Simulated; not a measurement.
# Where in k electrons pass: Σ5(210) grain boundary in fcc Rh with Re (substitutional)

Electrons pass Σ5(210) grain boundary in fcc Rh with Re (substitutional) along the stacking direction (PBE). Each point is one wave vector in the plane, which is kept on the way through; one spin is counted, at the Fermi level. The mesh has 18 × 18 points. Spin–orbit coupling is left out. The cell repeats in the plane, so there is one such atom to every 16 Å².

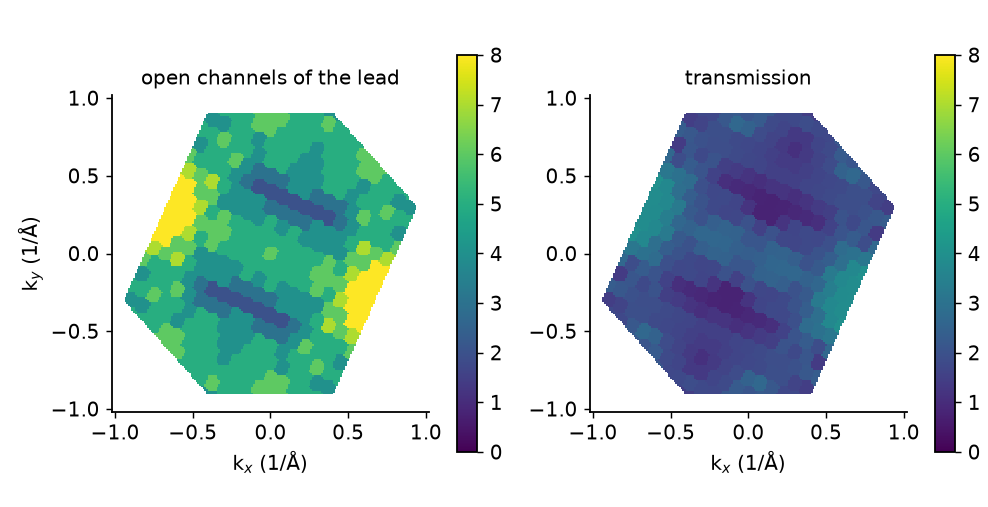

Averaged over the zone the lead offers 4.90 channels a cell and 2.0 pass, 40 %.

Unless a measurement is named, the values are calculated.

Measured cost: 7.8 min on 4 threads of Intel Xeon Platinum 8375C at 2.90GHz (Ice Lake), shared host (SCF and transmission, PBE, ReRh47, 48 atoms, k-mesh 7×7×1, cutoff 420 eV).
